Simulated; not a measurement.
Single-point calculation of MoSe

The run: single-point calculation of MoSe (4 atoms in the cell). Method and program: DFT PBE+U, scalar-relativistic, plane waves, PAW, Ueff = 4 eV on Mo d.

The structure was built on a prototype by a generator; it need not be a known phase. The run did not end well. It belongs to a series of runs on one base structure; here: large parallel starting moments.

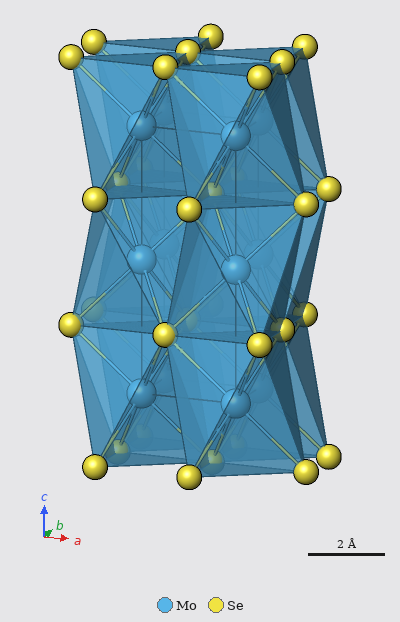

Fig. 1: The structure as given in the input (polyhedral view of the cell of the calculation, seen slightly off an axis; polyhedra are completed across the faces of the cell).

### Input
```yaml
crystal:
  lattice:
    - [3.2843875023, 0.0, 0.0]
    - [-1.6421937511, 2.8443630128, 0.0]
    - [0.0, 0.0, 7.1509743638]
  atoms:
    - { symbol: Mo, position: [0.0, 0.0, 0.0], spin: 3.5 }
    - { symbol: Mo, position: [0.0, 0.0, 0.5], spin: 3.5 }
    - { symbol: Se, position: [0.3333333333, 0.6666666667, 0.25] }
    - { symbol: Se, position: [0.6666666667, 0.3333333333, 0.75] }
basis:
  ecutwfc: 420
kpoints:
  mp_grid: { grid: [12, 12, 6] }
hamiltonian:
  xc: pbe
  hubbard: { sites: [{ species: Mo, l: d, u_eff: 4.0 }] }
scf:
  occupations: { method: gaussian, width: 0.05 }
output:
  forces: true
  stress: true
  eigenvalues: true
  populations: true
magnetization:
  spin_polarized: true
```

Run on 1 thread of AMD EPYC (Zen 3), 64 GiB of memory available, shared host.

Launched with:
```bash
dft run input.yaml --threads 1 --pin off --max-ram 2560MiB --backend cpu --events-out ev --progress --plain --runs-dir out
```

### Log
```
Mo: projections on atomic orbitals take those of the free atom [Ar 3d10] 4s2 4p6 4d5 5s1, of charge +0.00 (hamiltonian.pseudopotentials.projection_atoms); the dataset's partial waves leave at most 6.0e-6 of an orbital's norm unspanned inside its sphere
Se: projections on atomic orbitals take those of the free atom [Ar] 3d10 4s2 4p4, of charge +0.00 (hamiltonian.pseudopotentials.projection_atoms); the dataset's partial waves leave at most 2.3e-6 of an orbital's norm unspanned inside its sphere
Engine: dft, x86_64-unknown-linux-gnu
Pseudopotentials: kind: paw
Pseudopotential: Mo, paw, valence charge 14, recommended cutoff 420 eV (normal), Mo.paw
Pseudopotential: Se, paw, valence charge 16, recommended cutoff 420 eV (normal), Se.paw
Functional definition: PBE
  parameter kappa = 0.804
  parameter beta = 0.06672455060314922
  exchange = pbe_x(kappa = kappa, mu = beta*pi^2/3)
  correlation = pbe_c(beta = beta)
Crystal: 4 atoms, lattice volume = 66.804 Å³
Basis set: ecut = 420 eV, 1319 PW (Γ), exchange–correlation on 48×48×96 points (8 copies of the dense FFT grid, shifted against one another)
Bands: 41, of which v1, the nominal top of the filled ones, is band 30 counted from 1 (29 counted from 0)
Symmetry: 24 space group operations
Space group: P63/mmc (ITA 194), of the structure as read, at distance tolerance 4.1e-5 Å
Magnetic group: BNS 194.263 (UNI 1493), of the structure as read, at distance tolerance 4.1e-5 Å
k-points: 76 of 864
Non-local potential: Mo, projectors of the file, l = 0: 3, l = 1: 2, l = 2: 2, l = 3: 1
Non-local potential: Se, projectors of the file, l = 0: 2, l = 1: 2, l = 2: 3, l = 3: 1
PAW form: soft (Blöchl's): semilocal exchange-correlation on the pseudo side does not see the compensation charge
PAW one-centre angular grid: Mo, 590 points (default); XC on 64 Gauss nodes
PAW one-centre angular grid: Se, 590 points (default); XC on 64 Gauss nodes
Initial density: superposition of atomic densities (chi_scale 0.1, normalization cell)
Starting moments: Σ|m| = 7 μB on 2 of 4 sites
Initial wavefunctions: pseudopotential atomic-orbital guess
Functional: x = pbe(κ = 0.804, μ = 0.2195149727645171), c = pbe(β = 0.06672455060314922)
iter 1 solved again at ethr=2.98e-3 eV; its pass at ethr=3.10e-3 eV (dr2=1.79e0 eV) is discarded
SCF iter   1: F=—  HF=-20840.095068 eV  |F-HF|=—  |Δ(HF+E_count)|=         —  Δρ=7.39e-2 (↑7.39e-2 ↓5.55e-2)  dr2=1.79e0  dr2_m=2.31e0  M=5.771 μB ∫|m|=6.188 μB  β_m=0.30  ethr=2.98e-3  ⟨swp⟩=1.0  Hψ=30878  notcnv=0
preconditioner: auto → Kerker (q_TF=auto, 2.680 Å⁻¹)  [metal: Δε(μ)=0.004 eV  Ē_g=10.725 eV  σ=0.050 eV  W_gap=0.05  n_scr=24 (ndim 8)  ℏωp=22.3 eV  f_vac=0.000  D(μ)=4.41/eV (n_scr^D=48)]
spin=Collinear: Kerker preconditioning applied to the charge; magnetization (m = ρ↑ − ρ↓) channel mixes plain (no charge-response kernel on spin).
SCF iter   2: F=—  HF=-20840.470049 eV  |F-HF|=—  |Δ(HF+E_count)|=   3.75e-1  Δρ=5.12e-2 (↑5.12e-2 ↓4.08e-2)  dr2=7.85e-1  dr2_m=1.16e0  M=5.782 μB ∫|m|=6.233 μB  β_m=0.30  ethr=2.98e-3  ⟨swp⟩=1.9  Hψ=7407  notcnv=0
SCF iter   3: F=—  HF=-20840.655102 eV  |F-HF|=—  |Δ(HF+E_count)|=   1.85e-1  Δρ=3.19e-2 (↑2.74e-2 ↓3.19e-2)  dr2=3.18e-2  dr2_m=5.26e-1  M=5.786 μB ∫|m|=6.316 μB  β_m=0.30  ethr=1.31e-3  ⟨swp⟩=2.2  Hψ=10433  notcnv=0  defer=384
SCF iter   4: F=—  HF=-20840.859644 eV  |F-HF|=—  |Δ(HF+E_count)|=   2.05e-1  Δρ=2.25e-2 (↑2.25e-2 ↓2.23e-2)  dr2=1.23e-2  dr2_m=3.02e-1  M=5.710 μB ∫|m|=6.232 μB  β_m=0.30  ethr=5.31e-5  ⟨swp⟩=2.0  Hψ=11563  notcnv=0  defer=399
SCF iter   5: F=—  HF=-20840.979816 eV  |F-HF|=—  |Δ(HF+E_count)|=   1.20e-1  Δρ=1.69e-2 (↑1.69e-2 ↓1.63e-2)  dr2=1.34e-3  dr2_m=1.68e-1  M=5.628 μB ∫|m|=6.161 μB  β_m=0.30  ethr=2.04e-5  ⟨swp⟩=2.0  Hψ=10742  notcnv=0  defer=399
SCF iter   6: F=—  HF=-20841.050137 eV  |F-HF|=—  |Δ(HF+E_count)|=   7.03e-2  Δρ=1.32e-2 (↑1.32e-2 ↓1.21e-2)  dr2=1.39e-3  dr2_m=9.81e-2  M=5.560 μB ∫|m|=6.089 μB  β_m=0.30  ethr=2.23e-6  ⟨swp⟩=2.0  Hψ=11533  notcnv=0  defer=399
SCF iter   7: F=—  HF=-20841.094086 eV  |F-HF|=—  |Δ(HF+E_count)|=   4.39e-2  Δρ=1.01e-2 (↑1.01e-2 ↓9.30e-3)  dr2=7.86e-4  dr2_m=5.74e-2  M=5.499 μB ∫|m|=6.025 μB  β_m=0.30  ethr=2.23e-6  ⟨swp⟩=2.0  Hψ=11321  notcnv=0  defer=399
SCF iter   8: F=—  HF=-20841.121766 eV  |F-HF|=—  |Δ(HF+E_count)|=   2.77e-2  Δρ=7.71e-3 (↑7.71e-3 ↓7.39e-3)  dr2=3.17e-4  dr2_m=3.48e-2  M=5.437 μB ∫|m|=5.961 μB  β_m=0.30  ethr=1.31e-6  ⟨swp⟩=2.0  Hψ=10372  notcnv=0  defer=399
SCF iter   9: F=—  HF=-20841.141449 eV  |F-HF|=—  |Δ(HF+E_count)|=   1.97e-2  Δρ=6.36e-3 (↑6.36e-3 ↓5.88e-3)  dr2=5.31e-4  dr2_m=2.28e-2  M=5.372 μB ∫|m|=5.893 μB  β_m=0.30  ethr=5.28e-7  ⟨swp⟩=2.0  Hψ=10494  notcnv=0  defer=399
Mixer restart at iter 9: flushing history
spin-set hold released at iteration 9 (site moments contracting): the magnetisation degrees of freedom join the quasi-Newton model from the next iteration; the mixer history was flushed
SCF iter  10: F=—  HF=-20841.156115 eV  |F-HF|=—  |Δ(HF+E_count)|=   1.47e-2  Δρ=5.43e-3 (↑5.43e-3 ↓4.71e-3)  dr2=1.02e-3  dr2_m=1.55e-2  M=5.316 μB ∫|m|=5.832 μB  β_m=0.44  ethr=5.28e-7  ⟨swp⟩=2.0  Hψ=9537  notcnv=0  defer=399
SCF iter  11: F=—  HF=-20841.195544 eV  |F-HF|=—  |Δ(HF+E_count)|=   3.94e-2  Δρ=3.31e-3 (↑3.31e-3 ↓2.53e-3)  dr2=2.62e-3  dr2_m=4.36e-3  M=5.077 μB ∫|m|=5.567 μB  β_m=0.71  ethr=5.28e-7  ⟨swp⟩=2.8  Hψ=11701  notcnv=0  defer=399
SCF iter  12: F=—  HF=-20841.241632 eV  |F-HF|=—  |Δ(HF+E_count)|=   4.61e-2  Δρ=3.05e-3 (↑3.05e-3 ↓2.22e-3)  dr2=2.84e-3  dr2_m=3.26e-3  M=4.715 μB ∫|m|=5.138 μB  β_m=0.51  ethr=5.28e-7  ⟨swp⟩=3.2  Hψ=14149  notcnv=0  defer=443
SCF iter  13: F=—  HF=-20841.269534 eV  |F-HF|=—  |Δ(HF+E_count)|=   2.79e-2  Δρ=1.77e-3 (↑1.77e-3 ↓1.16e-3)  dr2=9.93e-4  dr2_m=8.17e-4  M=4.483 μB ∫|m|=4.802 μB  β_m=0.96  ethr=5.28e-7  ⟨swp⟩=3.1  Hψ=13327  notcnv=0  defer=482
SCF iter  14: F=—  HF=-20841.278649 eV  |F-HF|=—  |Δ(HF+E_count)|=   9.11e-3  Δρ=7.99e-4 (↑7.99e-4 ↓4.50e-4)  dr2=2.50e-4  dr2_m=1.49e-4  M=4.294 μB ∫|m|=4.509 μB  β_m=0.98  ethr=5.28e-7  ⟨swp⟩=2.9  Hψ=12935  notcnv=0  defer=515
SCF iter  15: F=—  HF=-20841.277846 eV  |F-HF|=—  |Δ(HF+E_count)|=   8.03e-4  Δρ=9.17e-4 (↑9.17e-4 ↓5.23e-4)  dr2=3.20e-4  dr2_m=2.68e-4  M=4.350 μB ∫|m|=4.584 μB  β_m=0.97  ethr=4.16e-7  ⟨swp⟩=2.1  Hψ=10662  notcnv=0  defer=515
SCF iter  16: F=—  HF=-20841.279879 eV  |F-HF|=—  |Δ(HF+E_count)|=   2.03e-3  Δρ=3.77e-4 (↑3.77e-4 ↓2.48e-4)  dr2=2.53e-5  dr2_m=4.95e-5  M=4.275 μB ∫|m|=4.473 μB  β_m=0.99  ethr=4.16e-7  ⟨swp⟩=2.2  Hψ=10312  notcnv=0  defer=515
SCF iter  17: F=—  HF=-20841.280348 eV  |F-HF|=—  |Δ(HF+E_count)|=   4.69e-4  Δρ=1.72e-4 (↑1.72e-4 ↓8.76e-5)  dr2=1.82e-5  dr2_m=6.51e-6  M=4.244 μB ∫|m|=4.423 μB  β_m=0.99  ethr=4.22e-8  ⟨swp⟩=2.6  Hψ=10635  notcnv=0  defer=517
SCF iter  18: F=—  HF=-20841.280322 eV  |F-HF|=—  |Δ(HF+E_count)|=   2.60e-5  Δρ=2.34e-4 (↑2.34e-4 ↓1.51e-4)  dr2=2.09e-5  dr2_m=1.82e-5  M=4.249 μB ∫|m|=4.431 μB  β_m=1.00  ethr=3.03e-8  ⟨swp⟩=2.0  Hψ=10316  notcnv=0  defer=521
SCF iter  19: F=—  HF=-20841.280394 eV  |F-HF|=—  |Δ(HF+E_count)|=   7.23e-5  Δρ=7.26e-5 (↑6.49e-5 ↓7.26e-5)  dr2=2.25e-6  dr2_m=2.25e-6  M=4.231 μB ∫|m|=4.399 μB  β_m=0.99  ethr=3.03e-8  ⟨swp⟩=2.3  Hψ=10337  notcnv=0  defer=521
SCF iter  20: F=—  HF=-20841.280410 eV  |F-HF|=—  |Δ(HF+E_count)|=   1.53e-5  Δρ=2.80e-5 (↑2.80e-5 ↓2.26e-5)  dr2=1.21e-7  dr2_m=3.42e-7  M=4.237 μB ∫|m|=4.411 μB  β_m=0.98  ethr=3.75e-9  ⟨swp⟩=2.4  Hψ=10452  notcnv=0  defer=522
SCF iter  21: F=—  HF=-20841.280412 eV  |F-HF|=—  |Δ(HF+E_count)|=   2.28e-6  Δρ=1.07e-5 (↑6.93e-6 ↓1.07e-5)  dr2=6.28e-8  dr2_m=3.52e-8  M=4.235 μB ∫|m|=4.406 μB  β_m=0.99  ethr=1.67e-10  ⟨swp⟩=9.4  Hψ=28936  notcnv=0
iter 22 did not close the SCF: its close was put off for a magnetic moment that had not settled (scf_convergence_deferred on its scf_iter line)
SCF iter  22: F=-20841.280412 eV  HF=-20841.280412 eV  |F-HF|=5.20e-8  |Δ(HF+E_count)|=   1.12e-7  Δρ=7.45e-6 (↑5.85e-6 ↓7.45e-6)  dr2=3.09e-8  dr2_m=2.13e-8  M=4.235 μB ∫|m|=4.406 μB  β_m=0.99  ethr=1.05e-10  ⟨swp⟩=3.3  Hψ=16127  notcnv=0
SCF iter  23: F=-20841.280412 eV  HF=-20841.280412 eV  |F-HF|=1.96e-8  |Δ(HF+E_count)|=   1.09e-7  Δρ=3.84e-6 (↑3.59e-6 ↓3.84e-6)  dr2=6.42e-9  dr2_m=6.85e-9  M=4.235 μB ∫|m|=4.407 μB  ethr=5.15e-11  ⟨swp⟩=1.7  Hψ=17167  notcnv=0
SCF 1 converged in 23 iterations: F = -20841.280412 eV  dr2 = 6.42e-9
  greatest PAW one-centre occupation: 1.000 electrons in one spin orbital (limit 2), on the Se atom at site 3 (counted from 0), in its partial waves of l = 2
Symmetry: 8 space group operations
k-points: 172 of 864
Initial density: read from a saved state, or passed on in memory by an earlier SCF of this step, an earlier step, the calling program or the single point that the run made first
Starting moments: Σ|m| = 7 μB on 2 of 4 sites; this step starts from the density that it was given
SCF iter   1: F=—  HF=-20840.730586 eV  |F-HF|=—  |Δ(HF+E_count)|=         —  Δρ=2.73e-2 (↑4.27e-3 ↓2.73e-2)  dr2=2.44e-1  dr2_m=1.26e-1  M=3.935 μB ∫|m|=4.122 μB  β_m=0.30  ethr=1.67e-6  ⟨swp⟩=1.5  Hψ=93819  notcnv=0
preconditioner: auto → Kerker (q_TF=auto, 2.680 Å⁻¹)  [metal: Δε(μ)=0.018 eV  Ē_g=10.417 eV  σ=0.050 eV  W_gap=0.20  n_scr=24 (ndim 8)  ℏωp=22.3 eV  f_vac=0.000  D(μ)=1.21/eV (n_scr^D=4)]
spin=Collinear: Kerker preconditioning applied to the charge; magnetization (m = ρ↑ − ρ↓) channel mixes plain (no charge-response kernel on spin).
SCF iter   2: F=—  HF=-20840.776152 eV  |F-HF|=—  |Δ(HF+E_count)|=   4.56e-2  Δρ=2.06e-2 (↑4.00e-3 ↓2.06e-2)  dr2=1.32e-1  dr2_m=7.69e-2  M=3.907 μB ∫|m|=4.091 μB  β_m=0.65  ethr=1.67e-6  ⟨swp⟩=1.0  Hψ=56102  notcnv=0
SCF iter   3: F=—  HF=-20840.855695 eV  |F-HF|=—  |Δ(HF+E_count)|=   7.95e-2  Δρ=1.78e-3 (↑1.78e-3 ↓1.60e-3)  dr2=2.20e-3  dr2_m=8.47e-4  M=3.812 μB ∫|m|=4.002 μB  β_m=0.78  ethr=1.67e-6  ⟨swp⟩=1.0  Hψ=50287  notcnv=0
SCF iter   4: F=—  HF=-20840.857038 eV  |F-HF|=—  |Δ(HF+E_count)|=   1.34e-3  Δρ=3.93e-4 (↑3.41e-4 ↓3.93e-4)  dr2=2.92e-4  dr2_m=1.45e-5  M=3.806 μB ∫|m|=3.999 μB  β_m=0.77  ethr=1.67e-6  ⟨swp⟩=1.0  Hψ=39443  notcnv=0
SCF iter   5: F=—  HF=-20840.857041 eV  |F-HF|=—  |Δ(HF+E_count)|=   2.87e-6  Δρ=1.54e-4 (↑1.52e-4 ↓1.54e-4)  dr2=5.37e-5  dr2_m=1.73e-6  M=3.806 μB ∫|m|=3.999 μB  β_m=0.83  ethr=4.86e-7  ⟨swp⟩=1.0  Hψ=37845  notcnv=0
SCF iter   6: F=—  HF=-20840.857045 eV  |F-HF|=—  |Δ(HF+E_count)|=   4.72e-6  Δρ=5.99e-5 (↑4.84e-5 ↓5.99e-5)  dr2=7.51e-6  dr2_m=3.34e-7  M=3.806 μB ∫|m|=3.999 μB  β_m=0.91  ethr=8.94e-8  ⟨swp⟩=1.0  Hψ=37861  notcnv=0
SCF iter   7: F=—  HF=-20840.857046 eV  |F-HF|=—  |Δ(HF+E_count)|=   8.91e-7  Δρ=1.11e-5 (↑1.11e-5 ↓9.54e-6)  dr2=2.40e-7  dr2_m=1.21e-8  M=3.806 μB ∫|m|=4.000 μB  β_m=0.96  ethr=1.25e-8  ⟨swp⟩=1.1  Hψ=32408  notcnv=0
SCF iter   8: F=—  HF=-20840.857046 eV  |F-HF|=—  |Δ(HF+E_count)|=   4.67e-8  Δρ=2.59e-6 (↑2.59e-6 ↓2.32e-6)  dr2=1.26e-8  dr2_m=3.78e-10  M=3.806 μB ∫|m|=4.000 μB  β_m=0.98  ethr=1.67e-10  ⟨swp⟩=2.0  Hψ=25820  notcnv=0
SCF iter   9: F=—  HF=-20840.857046 eV  |F-HF|=—  |Δ(HF+E_count)|=   4.79e-9  Δρ=4.91e-7 (↑4.61e-7 ↓4.91e-7)  dr2=4.04e-10  dr2_m=3.54e-11  M=3.806 μB ∫|m|=4.000 μB  β_m=0.98  ethr=2.11e-11  ⟨swp⟩=1.1  Hψ=32529  notcnv=0
Mixer restart at iter 9: flushing history
SCF iter  10: F=—  HF=-20840.857080 eV  |F-HF|=—  |Δ(HF+E_count)|=         —  Δρ=3.44e-6 (↑3.44e-6 ↓3.21e-6)  dr2=2.48e-8  dr2_m=8.65e-10  M=3.806 μB ∫|m|=4.000 μB  β_m=0.98  ethr=1.00e-12  ⟨swp⟩=3.0  Hψ=32314  notcnv=0
SCF iter  11: F=—  HF=-20841.195056 eV  |F-HF|=—  |Δ(HF+E_count)|=   3.38e-1  Δρ=5.67e-3 (↑1.62e-3 ↓5.67e-3)  dr2=1.79e-2  dr2_m=3.90e-3  M=3.865 μB ∫|m|=4.012 μB  β_m=0.06  ethr=1.00e-12  ⟨swp⟩=6.9  Hψ=58354  notcnv=0
SCF iter  12: F=—  HF=-20841.200807 eV  |F-HF|=—  |Δ(HF+E_count)|=   5.75e-3  Δρ=5.47e-3 (↑1.52e-3 ↓5.47e-3)  dr2=1.61e-2  dr2_m=3.78e-3  M=3.870 μB ∫|m|=4.015 μB  β_m=0.06  ethr=1.00e-12  ⟨swp⟩=1.1  Hψ=66126  notcnv=0
SCF iter  13: F=—  HF=-20841.205247 eV  |F-HF|=—  |Δ(HF+E_count)|=   4.44e-3  Δρ=4.84e-3 (↑1.28e-3 ↓4.84e-3)  dr2=1.22e-2  dr2_m=3.08e-3  M=3.875 μB ∫|m|=4.019 μB  β_m=0.11  ethr=1.00e-12  ⟨swp⟩=1.4  Hψ=65449  notcnv=0
SCF iter  14: F=—  HF=-20841.216699 eV  |F-HF|=—  |Δ(HF+E_count)|=   1.15e-2  Δρ=3.89e-3 (↑9.49e-4 ↓3.89e-3)  dr2=7.03e-3  dr2_m=2.17e-3  M=3.881 μB ∫|m|=4.025 μB  β_m=0.24  ethr=1.00e-12  ⟨swp⟩=1.2  Hψ=70878  notcnv=0
SCF iter  15: F=—  HF=-20841.245139 eV  |F-HF|=—  |Δ(HF+E_count)|=   2.84e-2  Δρ=2.42e-3 (↑5.48e-4 ↓2.42e-3)  dr2=2.25e-3  dr2_m=1.04e-3  M=3.889 μB ∫|m|=4.031 μB  β_m=0.73  ethr=1.00e-12  ⟨swp⟩=1.0  Hψ=77607  notcnv=0
SCF iter  16: F=—  HF=-20841.278486 eV  |F-HF|=—  |Δ(HF+E_count)|=   3.33e-2  Δρ=1.01e-3 (↑6.43e-4 ↓1.01e-3)  dr2=2.82e-4  dr2_m=3.32e-4  M=3.922 μB ∫|m|=4.059 μB  β_m=0.85  ethr=1.00e-12  ⟨swp⟩=1.1  Hψ=80889  notcnv=0
SCF iter  17: F=—  HF=-20841.285457 eV  |F-HF|=—  |Δ(HF+E_count)|=   6.97e-3  Δρ=6.23e-4 (↑5.69e-4 ↓6.23e-4)  dr2=3.81e-4  dr2_m=1.12e-4  M=3.947 μB ∫|m|=4.089 μB  β_m=0.93  ethr=1.00e-12  ⟨swp⟩=1.0  Hψ=79607  notcnv=0
SCF iter  18: F=—  HF=-20841.285898 eV  |F-HF|=—  |Δ(HF+E_count)|=   4.41e-4  Δρ=4.11e-4 (↑3.88e-4 ↓4.11e-4)  dr2=1.12e-4  dr2_m=5.98e-5  M=3.953 μB ∫|m|=4.099 μB  β_m=0.96  ethr=1.00e-12  ⟨swp⟩=1.1  Hψ=71516  notcnv=0
SCF iter  19: F=—  HF=-20841.286854 eV  |F-HF|=—  |Δ(HF+E_count)|=   9.56e-4  Δρ=1.96e-4 (↑1.96e-4 ↓1.22e-4)  dr2=1.41e-5  dr2_m=9.72e-6  M=3.960 μB ∫|m|=4.116 μB  β_m=0.98  ethr=1.00e-12  ⟨swp⟩=1.4  Hψ=66984  notcnv=0
SCF iter  20: F=—  HF=-20841.286988 eV  |F-HF|=—  |Δ(HF+E_count)|=   1.34e-4  Δρ=1.07e-4 (↑1.07e-4 ↓5.49e-5)  dr2=5.58e-6  dr2_m=2.59e-6  M=3.961 μB ∫|m|=4.121 μB  β_m=0.99  ethr=1.00e-12  ⟨swp⟩=1.0  Hψ=62729  notcnv=0
SCF iter  21: F=—  HF=-20841.287028 eV  |F-HF|=—  |Δ(HF+E_count)|=   4.07e-5  Δρ=3.10e-5 (↑3.10e-5 ↓2.87e-5)  dr2=6.75e-7  dr2_m=3.19e-7  M=3.961 μB ∫|m|=4.124 μB  β_m=1.00  ethr=1.00e-12  ⟨swp⟩=1.0  Hψ=61848  notcnv=0
SCF iter  22: F=—  HF=-20841.287033 eV  |F-HF|=—  |Δ(HF+E_count)|=   4.53e-6  Δρ=2.15e-5 (↑1.48e-5 ↓2.15e-5)  dr2=1.23e-7  dr2_m=1.30e-7  M=3.960 μB ∫|m|=4.124 μB  β_m=1.00  ethr=1.00e-12  ⟨swp⟩=1.0  Hψ=52353  notcnv=0
SCF iter  23: F=—  HF=-20841.287035 eV  |F-HF|=—  |Δ(HF+E_count)|=   2.32e-6  Δρ=1.41e-5 (↑1.02e-5 ↓1.41e-5)  dr2=7.64e-8  dr2_m=6.31e-8  M=3.959 μB ∫|m|=4.123 μB  β_m=1.00  ethr=1.00e-12  ⟨swp⟩=4.2  Hψ=46293  notcnv=0
```

### What the run reported

| quantity | value |
| --- | --- |
| outcome | stopped at the time limit |
| space group (tolerance 0.01 Å) | P6₃/mmc (194) |
| wall time | 8.8 min |
| peak memory | 1.1 GiB |

### Diagnosis

The run was cut off by its time limit, so the output is incomplete. The electronic state found may not be the lowest one.
